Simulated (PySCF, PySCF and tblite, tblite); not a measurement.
# CH3CH2CF(CH3)2 (C₅H₁₁F): conformers and averaged spectra

Which conformers does CH3CH2CF(CH3)2 (C₅H₁₁F) (`CCC(C)(C)F`) populate, and what do their averaged NMR parameters look like?

Programs: PySCF 2.14.0 with density-fitted response routines of our own, and tblite 0.8.0. All values are computed, except where a source is named. Atoms count from 0 throughout.

## 1. The molecule as given

17 atoms, charge 0, multiplicity 1; geometry from: MMFF94s geometry.

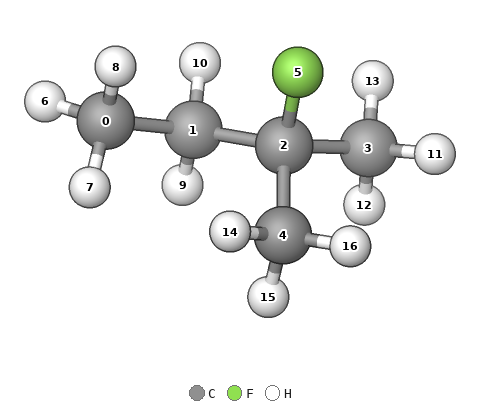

The starting geometry (carbon grey, fluorine green, hydrogen white), atoms numbered.

## 2. GFN2-xTB relaxation, conformer 1

The job: settings as JSON, then the geometry in Å.

```
{"job": {"xc": "GFN2-xTB", "basis": "xTB", "kind": "relax"}, "charge": 0, "multiplicity": 1}
C      2.070700    -0.126300    -0.262800
C      0.691800    -0.762400    -0.472600
C     -0.450800     0.015400     0.174600
C     -1.774700    -0.731500    -0.012700
C     -0.591700     1.437000    -0.363700
F     -0.227600     0.108600     1.511300
H      2.848000    -0.781900    -0.646100
H      2.148000     0.829800    -0.796800
H      2.265100     0.057500     0.799700
H      0.514700    -0.903500    -1.532100
H      0.730900    -1.768700    -0.014500
H     -2.594700    -0.223300     0.510500
H     -2.044600    -0.846700    -1.050500
H     -1.702900    -1.737300     0.440700
H      0.281100     2.052000    -0.111200
H     -0.719000     1.445800    -1.446200
H     -1.451400     1.947400     0.081900
```

Command:

```bash
OMP_NUM_THREADS=1 python ens_run.py task.json out
```

This one command runs the whole study; its stages follow in the order run.

The program printed:

```text
step      E/eV     max force
  0    -573.01585    1.403
  1    -573.06923    0.215
  2    -573.07343    0.144
  3    -573.07527    0.115
  4    -573.07743    0.107
  5    -573.07889    0.096
  6    -573.07973    0.056
  7    -573.08018    0.045
  8    -573.08045    0.035
  9    -573.08045    0.035
 10    -573.08055    0.021
 11    -573.08067    0.022
 12    -573.08076    0.033
 13    -573.08092    0.035
 14    -573.08104    0.023
 15    -573.08114    0.024
 16    -573.08123    0.023
 17    -573.08134    0.030
 18    -573.08142    0.023
 19    -573.08147    0.016
 20    -573.08151    0.014
 21    -573.08154    0.017
 22    -573.08157    0.019
 23    -573.08160    0.015
 24    -573.08164    0.017
 25    -573.08168    0.018
 26    -573.08174    0.023
 27    -573.08179    0.020
 28    -573.08184    0.020
 29    -573.08190    0.019
 30    -573.08195    0.019
 31    -573.08199    0.015
 32    -573.08202    0.011
 33    -573.08203    0.011
 34    -573.08205    0.011
 35    -573.08207    0.014
 36    -573.08210    0.012
 37    -573.08212    0.013
 38    -573.08215    0.013
 39    -573.08217    0.012
 40    -573.08218    0.011
 41    -573.08221    0.013
 42    -573.08223    0.014
 43    -573.08226    0.015
 44    -573.08228    0.012
 45    -573.08229    0.009
 46    -573.08231    0.011
 47    -573.08232    0.011
 48    -573.08233    0.009
 49    -573.08235    0.008
 50    -573.08236    0.009
 51    -573.08237    0.013
 52    -573.08239    0.013
 53    -573.08241    0.010
 54    -573.08243    0.010
 55    -573.08244    0.011
 56    -573.08246    0.011
 57    -573.08248    0.013
 58    -573.08250    0.011
 59    -573.08252    0.009
 60    -573.08253    0.009
 61    -573.08254    0.008
 62    -573.08255    0.006
 63    -573.08256    0.007
 64    -573.08257    0.008
 65    -573.08258    0.010
 66    -573.08260    0.010
 67    -573.08262    0.011
 68    -573.08263    0.010
 69    -573.08265    0.009
 70    -573.08266    0.009
 71    -573.08267    0.006
 72    -573.08268    0.005
 73    -573.08268    0.005
 74    -573.08269    0.006
 75    -573.08269    0.005
 76    -573.08270    0.004
```

The energy fell by 0.067 eV, and the atoms moved 0.05 Å (root mean square).

**GFN2-xTB relaxation, conformer 2**

The job: settings as JSON, then the geometry in Å.

```
{"job": {"xc": "GFN2-xTB", "basis": "xTB", "kind": "relax"}, "charge": 0, "multiplicity": 1}
C      1.863000    -0.057600    -0.096700
C      0.699700    -0.649500     0.689500
C     -0.689300    -0.196000     0.284500
C     -1.051800    -0.591000    -1.154700
C     -0.913400     1.301900     0.495800
F     -1.588600    -0.837800     1.104000
H      1.786900    -0.307500    -1.160700
H      1.890500     1.039200     0.003200
H      2.812200    -0.448100     0.278300
H      0.749800    -1.749100     0.632300
H      0.847500    -0.429000     1.761300
H     -2.109400    -0.389800    -1.352200
H     -0.449200    -0.069300    -1.877800
H     -0.910400    -1.677000    -1.288200
H     -0.303100     1.914800    -0.187000
H     -1.965900     1.566600     0.335900
H     -0.675300     1.591100     1.522700
```

The program printed:

```text
step      E/eV     max force
  0    -573.03296    1.175
  1    -573.07755    0.190
  2    -573.08186    0.152
  3    -573.08423    0.123
  4    -573.08673    0.114
  5    -573.08848    0.080
  6    -573.08924    0.052
  7    -573.08957    0.033
  8    -573.08957    0.033
  9    -573.08969    0.025
 10    -573.08988    0.021
 11    -573.08993    0.019
 12    -573.08998    0.015
 13    -573.09002    0.014
 14    -573.09007    0.021
 15    -573.09012    0.024
 16    -573.09015    0.018
 17    -573.09019    0.017
 18    -573.09022    0.016
 19    -573.09025    0.012
 20    -573.09027    0.009
 21    -573.09028    0.009
 22    -573.09030    0.013
 23    -573.09031    0.011
 24    -573.09032    0.008
 25    -573.09033    0.005
 26    -573.09033    0.005
 27    -573.09034    0.005
 28    -573.09034    0.006
 29    -573.09035    0.006
 30    -573.09035    0.005
 31    -573.09035    0.005
 32    -573.09036    0.004
```

Gain 0.057 eV; displacement 0.02 Å root mean square.

## 3. Shieldings, conformer 1: B97-2/pcSseg-1 in acetonitrile

The job: settings as JSON, then the geometry in Å.

```
{"job": {"xc": "B97-2", "basis": "pcSseg-1", "solvent": "acetonitrile", "kind": "nmr", "pop": true}, "charge": 0, "multiplicity": 1}
C      2.054653    -0.102507    -0.285526
C      0.696533    -0.774673    -0.456860
C     -0.464964     0.009798     0.165881
C     -1.781886    -0.741496    -0.011512
C     -0.570954     1.440171    -0.351289
F     -0.223198     0.085959     1.542559
H      2.844403    -0.779427    -0.602349
H      2.124726     0.803774    -0.881382
H      2.217103     0.149841     0.759516
H      0.481953    -0.923201    -1.516375
H      0.725626    -1.755642     0.022766
H     -2.576672    -0.228441     0.524793
H     -2.041588    -0.794583    -1.064742
H     -1.694808    -1.750463     0.384770
H      0.305718     2.011470    -0.059688
H     -0.655226     1.438927    -1.434185
H     -1.448417     1.922523     0.073122
```

The program printed:

```text
coarse grid: 13336 points
cycle   1  E = -296.7728129535  dE =  3.532e-01  |g| = 6.117e-01  |ddm| = 3.324e+00
cycle   2  E = -296.7416188248  dE =  3.119e-02  |g| = 7.805e-01  |ddm| = 9.182e-01
cycle   3  E = -296.8464439152  dE = -1.048e-01  |g| = 7.885e-02  |ddm| = 5.219e-01
cycle   4  E = -296.8475763252  dE = -1.132e-03  |g| = 2.465e-02  |ddm| = 6.772e-02
cycle   5  E = -296.8476983181  dE = -1.220e-04  |g| = 2.732e-03  |ddm| = 1.963e-02
cycle   6  E = -296.8476996043  dE = -1.286e-06  |g| = 1.025e-03  |ddm| = 2.640e-03
final grid: 126736 points
cycle   7  E = -296.8822891849  dE = -7.857e-05  |g| = 6.565e-03  |ddm| = 3.321e-02
cycle   8  E = -296.8822846686  dE =  4.516e-06  |g| = 8.637e-03  |ddm| = 9.017e-03
cycle   9  E = -296.8822953227  dE = -1.065e-05  |g| = 5.930e-04  |ddm| = 5.469e-03
cycle  10  E = -296.8822953783  dE = -5.559e-08  |g| = 2.606e-04  |ddm| = 5.872e-04
cycle  11  E = -296.8822953956  dE = -1.729e-08  |g| = 2.404e-05  |ddm| = 2.496e-04
cycle  12  E = -296.8822953957  dE = -1.060e-10  |g| = 9.154e-06  |ddm| = 2.576e-05
converged SCF energy = -296.8822953957

GIAO shielding tensors (ppm)
atom      isotropic    diamagn.    paramagn.     s11        s22        s33       span
  0 C      176.229     247.177     -70.948    168.038    175.230    185.419     17.380
  1 C      149.023     249.902    -100.879    138.072    138.787    170.208     32.136
  2 C       89.454     242.808    -153.354     61.135     62.424    144.804     83.669
  3 C      155.596     248.630     -93.034    138.124    141.567    187.096     48.972
  4 C      161.308     249.955     -88.647    144.049    154.743    185.132     41.083
  5 F      366.035     479.544    -113.510    339.221    354.894    403.990     64.769
  6 H       30.770      28.538       2.232     25.982     28.030     38.299     12.318
  7 H       30.697      30.601       0.096     25.908     29.799     36.383     10.475
  8 H       30.611      30.851      -0.241     25.901     29.938     35.994     10.093
  9 H       30.298      32.423      -2.125     25.976     29.914     35.003      9.027
 10 H       30.030      32.397      -2.368     25.150     30.349     34.590      9.440
 11 H       30.239      30.230       0.009     26.553     28.249     35.915      9.362
 12 H       30.533      30.515       0.018     27.177     28.289     36.132      8.955
 13 H       30.306      30.615      -0.310     26.502     28.638     35.777      9.274
 14 H       30.087      31.748      -1.661     25.613     29.858     34.791      9.178
 15 H       30.815      31.311      -0.495     27.388     28.183     36.875      9.487
 16 H       30.376      30.810      -0.435     26.697     28.671     35.759      9.061
```

Wall time 19 s (1 thread of Arm Neoverse V2, shared host); peak memory 0.85 GiB.

Key values: HOMO -8.50 eV, LUMO 1.65 eV; dipole 2.40 D.

## 4. Single-point energy, conformer 1: PBE0/def2-SVP in acetonitrile

The job, as its differences from that of step 3:

```diff
@@ -1,2 +1,2 @@
-{"job": {"xc": "B97-2", "basis": "pcSseg-1", "solvent": "acetonitrile", "kind": "nmr", "pop": true}, "charge": 0, "multiplicity": 1}
+{"job": {"xc": "PBE0", "basis": "def2-SVP", "solvent": "acetonitrile", "kind": "sp"}, "charge": 0, "multiplicity": 1}
 C      2.054653    -0.102507    -0.285526
```

The program printed:

```text
coarse grid: 13336 points
cycle   1  E = -296.3434948923  dE =  3.482e-01  |g| = 5.713e-01  |ddm| = 3.850e+00
cycle   2  E = -296.3226160638  dE =  2.088e-02  |g| = 6.928e-01  |ddm| = 1.107e+00
cycle   3  E = -296.4105558112  dE = -8.794e-02  |g| = 6.762e-02  |ddm| = 5.979e-01
cycle   4  E = -296.4114091972  dE = -8.534e-04  |g| = 2.360e-02  |ddm| = 7.707e-02
cycle   5  E = -296.4115339408  dE = -1.247e-04  |g| = 2.514e-03  |ddm| = 2.367e-02
cycle   6  E = -296.4115350906  dE = -1.150e-06  |g| = 9.117e-04  |ddm| = 2.927e-03
final grid: 126736 points
cycle   7  E = -296.4557177652  dE = -4.331e-05  |g| = 9.168e-03  |ddm| = 3.438e-02
cycle   8  E = -296.4557094602  dE =  8.305e-06  |g| = 1.133e-02  |ddm| = 1.897e-02
cycle   9  E = -296.4557383746  dE = -2.891e-05  |g| = 1.118e-03  |ddm| = 1.026e-02
cycle  10  E = -296.4557385923  dE = -2.177e-07  |g| = 1.646e-04  |ddm| = 1.039e-03
cycle  11  E = -296.4557385973  dE = -4.994e-09  |g| = 3.033e-05  |ddm| = 1.572e-04
cycle  12  E = -296.4557385975  dE = -1.851e-10  |g| = 1.427e-05  |ddm| = 4.816e-05
converged SCF energy = -296.4557385975
```

Run time: 7.6 s. Hardware: 1 thread of Arm Neoverse V2, shared host; peak memory 0.71 GiB.

In short: HOMO -8.67 eV, LUMO 1.93 eV; dipole 2.24 D.

## 5. Shieldings, conformer 2: B97-2/pcSseg-1 in acetonitrile

The job: settings as JSON, then the geometry in Å.

```
{"job": {"xc": "B97-2", "basis": "pcSseg-1", "solvent": "acetonitrile", "kind": "nmr", "pop": false}, "charge": 0, "multiplicity": 1}
C      1.851822    -0.051675    -0.098180
C      0.704970    -0.655768     0.701160
C     -0.689825    -0.184525     0.273028
C     -1.047601    -0.598195    -1.149922
C     -0.908232     1.307973     0.493749
F     -1.587495    -0.850649     1.121790
H      1.772318    -0.305056    -1.152045
H      1.871703     1.030488     0.000188
H      2.797160    -0.441270     0.272086
H      0.731170    -1.744326     0.611678
H      0.829294    -0.411919     1.758852
H     -2.095686    -0.378452    -1.339511
H     -0.440665    -0.053999    -1.866416
H     -0.889826    -1.665903    -1.282209
H     -0.298907     1.885766    -0.193841
H     -1.954656     1.550965     0.324249
H     -0.652542     1.578576     1.515435
```

The program printed:

```text
coarse grid: 13336 points
cycle   1  E = -296.7733944332  dE =  3.532e-01  |g| = 6.114e-01  |ddm| = 3.317e+00
cycle   2  E = -296.7426037807  dE =  3.079e-02  |g| = 7.792e-01  |ddm| = 9.416e-01
cycle   3  E = -296.8465379790  dE = -1.039e-01  |g| = 7.595e-02  |ddm| = 5.387e-01
cycle   4  E = -296.8475757549  dE = -1.038e-03  |g| = 2.600e-02  |ddm| = 6.778e-02
cycle   5  E = -296.8477132445  dE = -1.375e-04  |g| = 2.667e-03  |ddm| = 2.133e-02
cycle   6  E = -296.8477144996  dE = -1.255e-06  |g| = 1.128e-03  |ddm| = 2.747e-03
final grid: 126736 points
cycle   7  E = -296.8822283309  dE = -7.423e-05  |g| = 6.076e-03  |ddm| = 3.115e-02
cycle   8  E = -296.8822246425  dE =  3.688e-06  |g| = 7.935e-03  |ddm| = 8.365e-03
cycle   9  E = -296.8822335786  dE = -8.936e-06  |g| = 5.830e-04  |ddm| = 5.126e-03
cycle  10  E = -296.8822336332  dE = -5.464e-08  |g| = 2.532e-04  |ddm| = 5.773e-04
cycle  11  E = -296.8822336496  dE = -1.638e-08  |g| = 2.014e-05  |ddm| = 2.341e-04
cycle  12  E = -296.8822336497  dE = -7.799e-11  |g| = 7.528e-06  |ddm| = 2.047e-05
converged SCF energy = -296.8822336497

GIAO shielding tensors (ppm)
atom      isotropic    diamagn.    paramagn.     s11        s22        s33       span
  0 C      174.281     248.905     -74.624    165.812    170.798    186.233     20.420
  1 C      147.342     248.843    -101.502    133.803    138.164    170.058     36.254
  2 C       87.172     244.152    -156.980     55.478     58.511    147.528     92.051
  3 C      159.785     249.633     -89.848    143.434    149.346    186.575     43.141
  4 C      159.774     249.635     -89.860    143.404    149.336    186.582     43.178
  5 F      344.396     477.827    -133.431    318.428    337.205    377.554     59.125
  6 H       30.918      31.299      -0.381     26.229     30.248     36.278     10.049
  7 H       30.918      31.298      -0.380     26.231     30.239     36.283     10.052
  8 H       30.642      28.816       1.826     26.080     27.685     38.161     12.081
  9 H       30.032      31.935      -1.903     26.257     29.209     34.629      8.372
 10 H       30.032      31.937      -1.904     26.260     29.209     34.627      8.367
 11 H       30.305      30.429      -0.124     26.673     28.479     35.763      9.089
 12 H       30.355      31.577      -1.222     26.491     29.297     35.277      8.786
 13 H       30.501      31.010      -0.509     26.733     28.454     36.315      9.582
 14 H       30.355      31.577      -1.221     26.493     29.294     35.278      8.785
 15 H       30.304      30.428      -0.125     26.672     28.478     35.762      9.090
 16 H       30.500      31.009      -0.509     26.732     28.453     36.314      9.582
```

Run time: 17 s. Hardware: 1 thread of Arm Neoverse V2, shared host; peak memory 0.96 GiB.

In short: HOMO -8.48 eV, LUMO 1.64 eV; dipole 2.49 D.

## 6. Single-point energy, conformer 2: PBE0/def2-SVP in acetonitrile

The job, as its differences from that of step 5:

```diff
@@ -1,2 +1,2 @@
-{"job": {"xc": "B97-2", "basis": "pcSseg-1", "solvent": "acetonitrile", "kind": "nmr", "pop": false}, "charge": 0, "multiplicity": 1}
+{"job": {"xc": "PBE0", "basis": "def2-SVP", "solvent": "acetonitrile", "kind": "sp"}, "charge": 0, "multiplicity": 1}
 C      1.851822    -0.051675    -0.098180
```

The program printed:

```text
coarse grid: 13336 points
cycle   1  E = -296.3436215944  dE =  3.484e-01  |g| = 5.728e-01  |ddm| = 3.845e+00
cycle   2  E = -296.3227365743  dE =  2.089e-02  |g| = 6.943e-01  |ddm| = 1.213e+00
cycle   3  E = -296.4105847121  dE = -8.785e-02  |g| = 6.556e-02  |ddm| = 6.712e-01
cycle   4  E = -296.4113772016  dE = -7.925e-04  |g| = 2.467e-02  |ddm| = 7.762e-02
cycle   5  E = -296.4115143257  dE = -1.371e-04  |g| = 2.486e-03  |ddm| = 2.574e-02
cycle   6  E = -296.4115154678  dE = -1.142e-06  |g| = 1.053e-03  |ddm| = 3.264e-03
final grid: 126736 points
cycle   7  E = -296.4553895505  dE = -4.129e-05  |g| = 9.474e-03  |ddm| = 3.764e-02
cycle   8  E = -296.4553793151  dE =  1.024e-05  |g| = 1.196e-02  |ddm| = 1.974e-02
cycle   9  E = -296.4554112096  dE = -3.189e-05  |g| = 1.153e-03  |ddm| = 1.110e-02
cycle  10  E = -296.4554114406  dE = -2.310e-07  |g| = 1.727e-04  |ddm| = 1.209e-03
cycle  11  E = -296.4554114463  dE = -5.718e-09  |g| = 3.252e-05  |ddm| = 1.887e-04
cycle  12  E = -296.4554114465  dE = -2.234e-10  |g| = 1.334e-05  |ddm| = 5.088e-05
converged SCF energy = -296.4554114465
```

Run time: 7.8 s. Hardware: 1 thread of Arm Neoverse V2, shared host; peak memory 0.72 GiB.

This run: HOMO -8.64 eV, LUMO 1.90 eV; dipole 2.33 D.

(Continued in part 2 of 3.)
